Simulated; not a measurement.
**Run report: CH5AlO, nudged elastic band**

CH5AlO, computed with RHF/def2-SVPD.

It belongs to a series of runs on one base structure; here: band between the two ends. Figures and captions count atoms from 1; the log counts them from 0 in places.

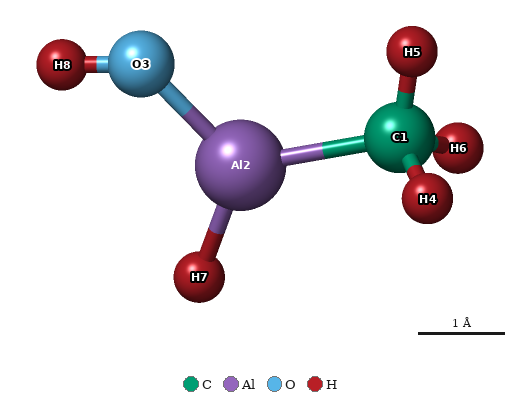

Figure 1. The input geometry (ball-and-stick view, seen at a tilt; atoms are numbered from 1 in the order of the input). Sticks mark near contacts.

Input:
```yaml
crystal:
  periodic: [false, false, false]
  atoms:
    - { symbol: C, position_ang: [-0.777613, 0.990803, -0.075752] }
    - { symbol: Al, position_ang: [0.578026, -0.407727, -0.263713] }
    - { symbol: O, position_ang: [0.591774, -1.673806, 0.881703] }
    - { symbol: H, position_ang: [-0.314722, 1.950818, 0.177831] }
    - { symbol: H, position_ang: [-1.502187, 0.757532, 0.707985] }
    - { symbol: H, position_ang: [-1.327935, 1.150137, -1.008469] }
    - { symbol: H, position_ang: [1.668333, -0.417889, -1.410904] }
    - { symbol: H, position_ang: [1.176523, -2.407066, 0.935519] }
basis:
  gaussian: { orbitals: def2-SVPD }
hamiltonian:
  xc: hf
neb:
  order_check: false
  images: 5
  f_tol: 0.05
  max_iterations: 60
  final_atoms:
    - { symbol: C, position_ang: [-0.82933743, 0.91135059, -0.08829811] }
    - { symbol: Al, position_ang: [0.17438152, 0.00382186, -1.5936041] }
    - { symbol: O, position_ang: [1.12632368, -1.22613866, 0.06088251] }
    - { symbol: H, position_ang: [-0.14875781, 1.41679961, 0.61186006] }
    - { symbol: H, position_ang: [-1.4276172, 0.2013306, 0.50044262] }
    - { symbol: H, position_ang: [-1.52213774, 1.67456473, -0.45851374] }
    - { symbol: H, position_ang: [1.77627609, -1.89752528, -0.0743188] }
    - { symbol: H, position_ang: [0.94306789, -1.14140146, 0.98574956] }
  initial_path:
    images:
      - { positions_ang: [[-0.777613, 0.990803, -0.075752], [0.578026, -0.407727, -0.263713], [0.591774, -1.673806, 0.881703], [-0.314722, 1.950818, 0.177831], [-1.502187, 0.757532, 0.707985], [-1.327935, 1.150137, -1.008469], [1.668333, -0.417889, -1.410904], [1.176523, -2.407066, 0.935519]] }
      - { positions_ang: [[-0.76713181, 0.99949749, -0.06750702], [0.63499926, -0.31489443, -0.3301107], [0.64845887, -1.72814227, 0.64831716], [-0.33466034, 1.95970851, 0.28214845], [-1.50972537, 0.67318394, 0.65462826], [-1.31382072, 1.22660791, -1.00910966], [1.52501525, -0.69223341, -1.21849977], [1.20906386, -2.18092575, 0.98433328]] }
      - { positions_ang: [[-0.75665061, 1.00819199, -0.05926204], [0.69197251, -0.22206185, -0.39650839], [0.70514375, -1.78247854, 0.41493131], [-0.35459869, 1.96859902, 0.3864659], [-1.51726374, 0.58883588, 0.60127153], [-1.29970645, 1.30307881, -1.00975032], [1.38169751, -0.96657781, -1.02609555], [1.24160472, -1.9547855, 1.03314755]] }
      - { positions_ang: [[-0.74616942, 1.01688648, -0.05101706], [0.74894577, -0.12922928, -0.46290609], [0.76182862, -1.83681481, 0.18154547], [-0.37453703, 1.97748953, 0.49078335], [-1.52480211, 0.50448781, 0.54791479], [-1.28559217, 1.37954972, -1.01039098], [1.23837976, -1.24092222, -0.83369132], [1.27414558, -1.72864524, 1.08196183]] }
      - { positions_ang: [[-0.77389209, 0.98170785, -0.06344407], [0.55742435, -0.0848789, -0.83980542], [0.88332698, -1.63325609, 0.14132448], [-0.29927729, 1.79059289, 0.53114225], [-1.49240714, 0.40343541, 0.53209074], [-1.3644407, 1.47788806, -0.8264319], [1.41767854, -1.45978991, -0.58056715], [1.16378635, -1.53289732, 1.04989107]] }
      - { positions_ang: [[-0.80161476, 0.94652922, -0.07587109], [0.36590293, -0.04052852, -1.21670476], [1.00482533, -1.42969737, 0.10110349], [-0.22401755, 1.60369625, 0.57150115], [-1.46001217, 0.30238301, 0.51626668], [-1.44328922, 1.57622639, -0.64247282], [1.59697731, -1.67865759, -0.32744297], [1.05342712, -1.33714939, 1.01782031]] }
      - { positions_ang: [[-0.82933743, 0.91135059, -0.08829811], [0.17438152, 0.00382186, -1.5936041], [1.12632368, -1.22613866, 0.06088251], [-0.14875781, 1.41679961, 0.61186006], [-1.4276172, 0.2013306, 0.50044262], [-1.52213774, 1.67456473, -0.45851374], [1.77627609, -1.89752528, -0.0743188], [0.94306789, -1.14140146, 0.98574956]] }
```

Machine: 2 threads of Arm Neoverse V1, 24 GiB of memory available, shared host.

Run as:
```bash
dft run input.yaml --threads 2 --pin off --max-ram 3072MiB --backend cpu --events-out ev --progress --plain --runs-dir out
```

Log:
```
Engine: dft, aarch64-unknown-linux-gnu
Functional definition: HF
  exchange = exact_x
  correlation = 0
1095 factors; integrals over basis functions are off by at most 2.9e-4 eV
mean field evaluation 1: about -9723.2613 eV, gradient 4.2e1 eV
mean field evaluation 2: about -9723.2614 eV, gradient 4.2e1 eV
mean field evaluation 4: about -9726.9753 eV, gradient 3.2e0 eV
mean field evaluation 8: about -9727.0112 eV, gradient 1.6e-3 eV
mean field -9727.01122239 eV, -357.4610692179 hartree, gradient 1.8e-5 eV, S^2 0.000000; 0 other end points of the search recorded, 0 dependent functions left out
the calculation of the forces begins
reference -9727.01122239 eV, -357.4610692179 hartree; 16, 16 occupied and 91, 91 virtual orbitals, 1095 factors
1095 factors; integrals over basis functions are off by at most 9.1e-4 eV
mean field evaluation 16: about -9724.7913 eV, gradient 2.5e-1 eV
mean field -9724.79180779 eV, -357.3795072355 hartree, gradient 2.4e-5 eV, S^2 0.000000; 0 other end points of the search recorded, 0 dependent functions left out
[... from here on the field's lines of each further geometry are left out, up to the last ...]
NEB iter   1: max|band force component| = 1.645e1 eV/Å  barrier→ = 6.3333 eV  barrier← = 4.1139 eV  Δτ_max = 0.1985 Å  (207 SCF iters)
NEB iter   2: max|band force component| = 3.672e0 eV/Å  barrier→ = 4.6884 eV  barrier← = 2.4689 eV  Δτ_max = 0.1978 Å  (139 SCF iters)
NEB iter   3: max|band force component| = 2.219e0 eV/Å  barrier→ = 3.9109 eV  barrier← = 1.6914 eV  Δτ_max = 0.1955 Å  (141 SCF iters)
NEB iter   4: max|band force component| = 1.322e0 eV/Å  barrier→ = 3.1951 eV  barrier← = 0.9756 eV  Δτ_max = 0.1229 Å  (139 SCF iters)
NEB iter   5: max|band force component| = 3.312e0 eV/Å  barrier→ = 2.9235 eV  barrier← = 0.7041 eV  CI = image 3  Δτ_max = 0.1970 Å  (130 SCF iters)
NEB iter   6: max|band force component| = 2.463e0 eV/Å  barrier→ = 3.5734 eV  barrier← = 1.3540 eV  CI = image 3  Δτ_max = 0.1984 Å  (135 SCF iters)
NEB iter   7: max|band force component| = 1.454e0 eV/Å  barrier→ = 4.1619 eV  barrier← = 1.9424 eV  CI = image 3  Δτ_max = 0.1917 Å  (135 SCF iters)
NEB iter   8: max|band force component| = 2.100e0 eV/Å  barrier→ = 4.0557 eV  barrier← = 1.8363 eV  CI = image 3  Δτ_max = 0.1293 Å  (130 SCF iters)
NEB iter   9: max|band force component| = 1.157e0 eV/Å  barrier→ = 4.0938 eV  barrier← = 1.8744 eV  CI = image 3  Δτ_max = 0.1655 Å  (134 SCF iters)
NEB iter  10: max|band force component| = 2.444e-1 eV/Å  barrier→ = 4.0399 eV  barrier← = 1.8205 eV  CI = image 3  Δτ_max = 0.1209 Å  (135 SCF iters)
NEB iter  11: max|band force component| = 1.056e-1 eV/Å  barrier→ = 4.0179 eV  barrier← = 1.7985 eV  CI = image 3  Δτ_max = 0.0632 Å  (123 SCF iters)
NEB iter  12: max|band force component| = 5.618e-2 eV/Å  barrier→ = 4.0146 eV  barrier← = 1.7952 eV  CI = image 3  Δτ_max = 0.0375 Å  (123 SCF iters)
NEB iter  13: max|band force component| = 6.479e-2 eV/Å  barrier→ = 4.0138 eV  barrier← = 1.7944 eV  CI = image 3  Δτ_max = 0.0188 Å  (117 SCF iters)
NEB iter  14: max|band force component| = 5.095e-2 eV/Å  barrier→ = 4.0134 eV  barrier← = 1.7940 eV  CI = image 3  Δτ_max = 0.0188 Å  (114 SCF iters)
NEB iter  15: max|band force component| = 4.590e-2 eV/Å  barrier→ = 4.0131 eV  barrier← = 1.7937 eV  CI = image 3  Δτ_max = 0.0187 Å  (232 SCF iters)
NEB iter  16: max|band force component| = 6.767e-2 eV/Å  barrier→ = 4.0128 eV  barrier← = 1.7934 eV  CI = image 3  Δτ_max = 0.0188 Å  (24 SCF iters)
NEB iter  17: max|band force component| = 1.456e-1 eV/Å  barrier→ = 4.0127 eV  barrier← = 1.7933 eV  CI = image 3  Δτ_max = 0.0094 Å  (115 SCF iters)
NEB iter  18: max|band force component| = 1.172e-1 eV/Å  barrier→ = 4.0125 eV  barrier← = 1.7930 eV  CI = image 3  Δτ_max = 0.0188 Å  (115 SCF iters)
NEB iter  19: max|band force component| = 1.128e-1 eV/Å  barrier→ = 4.0121 eV  barrier← = 1.7927 eV  CI = image 3  Δτ_max = 0.0188 Å  (116 SCF iters)
NEB iter  20: max|band force component| = 1.347e-1 eV/Å  barrier→ = 4.0119 eV  barrier← = 1.7925 eV  CI = image 3  Δτ_max = 0.0188 Å  (115 SCF iters)
NEB iter  21: max|band force component| = 1.285e-1 eV/Å  barrier→ = 4.0117 eV  barrier← = 1.7923 eV  CI = image 3  Δτ_max = 0.0376 Å  (115 SCF iters)
NEB iter  22: max|band force component| = 1.100e-1 eV/Å  barrier→ = 4.0116 eV  barrier← = 1.7922 eV  CI = image 3  Δτ_max = 0.0376 Å  (116 SCF iters)
NEB iter  23: max|band force component| = 5.701e-2 eV/Å  barrier→ = 4.0116 eV  barrier← = 1.7921 eV  CI = image 3  Δτ_max = 0.0124 Å  (114 SCF iters)
the calculation of the forces begins
reference -9724.74650622 eV, -357.3778424337 hartree; 16, 16 occupied and 91, 91 virtual orbitals, 1095 factors
1095 factors; integrals over basis functions are off by at most 8.7e-4 eV
mean field -9722.99968486 eV, -357.3136479329 hartree, gradient 2.3e-5 eV, S^2 0.000000; 1 other end points of the search recorded, 0 dependent functions left out
the calculation of the forces begins
reference -9722.99968486 eV, -357.3136479329 hartree; 16, 16 occupied and 91, 91 virtual orbitals, 1095 factors
NEB iter  24: max|band force component| = 3.642e-2 eV/Å  barrier→ = 4.0115 eV  barrier← = 1.7921 eV  CI = image 3  Δτ_max = 0.0000 Å  (264 SCF iters)
```

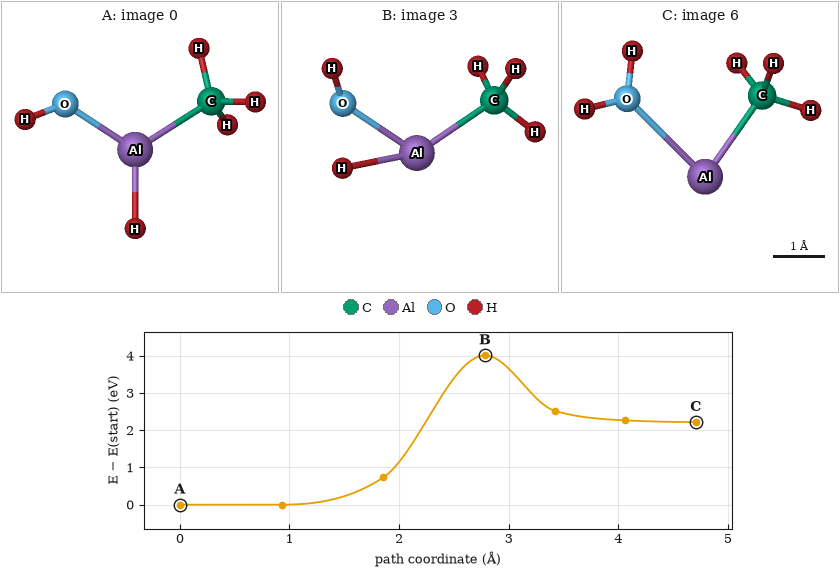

Figure 2. Images of the last band (counted from 0; ball-and-stick, seen at a tilt) above the energy along the path; the line is a cubic interpolation that uses the forces. The highest image is number 3, 4.012 eV above the start and 1.792 eV above the end (the climbing image); the end lies 2.219 eV above the start. The path is 4.71 Å long. The band converged in 24 iterations.

```
Total energy: -9722.99968486 eV, -357.3136479329 hartree
Atom 0 at    -0.853072     1.069816    -0.101105 Å, force     0.001749    -0.000456     0.001317 eV/Å
Atom 1 at     0.366223    -0.292479    -0.841078 Å, force    -0.000576     0.000603     0.000334 eV/Å
Atom 2 at     0.956932    -1.602925     0.340677 Å, force    -0.001346    -0.001648    -0.002344 eV/Å
Atom 3 at    -0.353904     1.643477     0.689220 Å, force    -0.000783    -0.000366    -0.000004 eV/Å
Atom 4 at    -1.729003     0.593500     0.354330 Å, force    -0.000471     0.000245    -0.000462 eV/Å
Atom 5 at    -1.212770     1.783227    -0.847310 Å, force    -0.000101     0.000425    -0.000749 eV/Å
Atom 6 at     1.520634    -1.566109    -0.830469 Å, force    -0.000132    -0.000267     0.001366 eV/Å
Atom 7 at     1.397159    -1.685707     1.179935 Å, force     0.001660     0.001463     0.000542 eV/Å
Dipole moment:    -0.008901     0.144765     0.400166 e Å
this run last wrote the band of iteration 24 to [file]; this run last wrote the band within `neb.f_tol` of iteration 15 to [file]
```

The last band as extended XYZ (Å, eV, eV/Å):
```
8
Properties=species:S:1:pos:R:3:forces:R:3 image=0 energy=-9727.01122
C    -0.7776    0.9908   -0.0758    0.0113  -0.0139   0.0109
Al    0.5780   -0.4077   -0.2637    0.0057   0.0109  -0.0031
O     0.5918   -1.6738    0.8817    0.0006  -0.0013  -0.0039
H    -0.3147    1.9508    0.1778   -0.0048   0.0031  -0.0045
H    -1.5022    0.7575    0.7080   -0.0020   0.0017  -0.0032
H    -1.3279    1.1501   -1.0085    0.0011   0.0015  -0.0022
H     1.6683   -0.4179   -1.4109   -0.0097  -0.0028   0.0058
H     1.1765   -2.4071    0.9355   -0.0021   0.0009   0.0001
8
Properties=species:S:1:pos:R:3:forces:R:3 image=1 energy=-9727.01137
C    -0.7818    0.9850   -0.0944    0.0032   0.0028   0.0036
Al    0.5282   -0.4515   -0.3138    0.0002  -0.0003   0.0022
O     0.7527   -1.5159    1.0020   -0.0004   0.0002  -0.0022
H    -0.3892    1.7674    0.5643   -0.0011  -0.0031  -0.0019
H    -1.7009    0.6188    0.3721   -0.0007  -0.0012  -0.0004
H    -1.0482    1.4617   -1.0412   -0.0018   0.0024  -0.0018
H     1.3938   -0.6755   -1.6186    0.0001  -0.0014  -0.0001
H     1.3376   -2.2472    1.0737    0.0005   0.0006   0.0007
8
Properties=species:S:1:pos:R:3:forces:R:3 image=2 energy=-9726.27898
C    -0.8271    1.0157   -0.1418    0.1111  -0.1244  -0.1446
Al    0.4651   -0.4382   -0.5516    0.2119  -0.4611   0.7956
O     0.6791   -1.4871    0.7761   -0.7651   0.3079   1.1716
H    -0.3731    1.5887    0.6792    0.0490  -0.0782  -0.1168
H    -1.7092    0.5378    0.3040    0.0908  -0.0449  -0.1005
H    -1.1813    1.7367   -0.8792    0.1273  -0.1229  -0.1501
H     1.5600   -1.2000   -1.3781    0.0036   0.8369  -1.3983
H     1.4789   -1.8108    1.1356    0.1714  -0.3131  -0.0571
8
Properties=species:S:1:pos:R:3:forces:R:3 image=3 energy=-9722.99969
C    -0.8531    1.0698   -0.1011    0.0017  -0.0005   0.0013
Al    0.3662   -0.2925   -0.8411   -0.0006   0.0006   0.0003
O     0.9569   -1.6029    0.3407   -0.0013  -0.0016  -0.0023
H    -0.3539    1.6435    0.6892   -0.0008  -0.0004   0.0000
H    -1.7290    0.5935    0.3543   -0.0005   0.0002  -0.0005
H    -1.2128    1.7832   -0.8473   -0.0001   0.0004  -0.0007
H     1.5206   -1.5661   -0.8305   -0.0001  -0.0003   0.0014
H     1.3972   -1.6857    1.1799    0.0017   0.0015   0.0005
8
Properties=species:S:1:pos:R:3:forces:R:3 image=4 energy=-9724.49367
C    -0.8882    1.0656   -0.0712   -0.0285   0.0158   0.0498
Al    0.2761   -0.1039   -1.1819   -0.1402   0.2986  -0.5304
O     1.0309   -1.5705    0.2403    0.0741   0.0199  -0.1638
H    -0.3694    1.6360    0.7080    0.0066  -0.0117   0.0450
H    -1.7438    0.5616    0.3917   -0.0130  -0.0138   0.0467
H    -1.2905    1.7946   -0.7871   -0.0716   0.0582   0.1020
H     1.6417   -1.8073   -0.4534    0.1626  -0.4009   0.5865
H     1.4355   -1.6332    1.0978    0.0101   0.0337  -0.1357
8
Properties=species:S:1:pos:R:3:forces:R:3 image=5 energy=-9724.74651
C    -0.8810    1.0070   -0.0872    0.0068  -0.0077  -0.0081
Al    0.1945   -0.0097   -1.4572   -0.0190   0.0216  -0.0612
O     1.1227   -1.3927    0.1484    0.0159   0.0332  -0.0257
H    -0.2871    1.4968    0.6957    0.0307  -0.0332  -0.0027
H    -1.6422    0.3966    0.4166    0.0285  -0.0290   0.0015
H    -1.4192    1.8038   -0.6163   -0.0191   0.0152   0.0426
H     1.7680   -1.9610   -0.2440    0.0201  -0.0494   0.0554
H     1.2365   -1.3980    1.0883   -0.0639   0.0494  -0.0018
8
Properties=species:S:1:pos:R:3:forces:R:3 image=6 energy=-9724.79181
C    -0.8293    0.9114   -0.0883   -0.0023   0.0017   0.0026
Al    0.1744    0.0038   -1.5936    0.0029  -0.0046   0.0010
O     1.1263   -1.2261    0.0609   -0.0076   0.0104   0.0094
H    -0.1488    1.4168    0.6119   -0.0003  -0.0016   0.0017
H    -1.4276    0.2013    0.5004    0.0004  -0.0004  -0.0005
H    -1.5221    1.6746   -0.4585   -0.0004   0.0017  -0.0017
H     1.7763   -1.8975   -0.0743    0.0088  -0.0113  -0.0079
H     0.9431   -1.1414    0.9858   -0.0015   0.0040  -0.0046
```

Results in brief:

| quantity | value |
| --- | --- |
| outcome | converged |
| highest image above the start | 4.011 eV |
| highest image above the end | 1.792 eV |
| wall time | 2 min (CPU time 3.8 min) |
| peak memory | 0.19 GiB |

Remarks:

Whether the highest image is a saddle point, and of what order, was not checked.
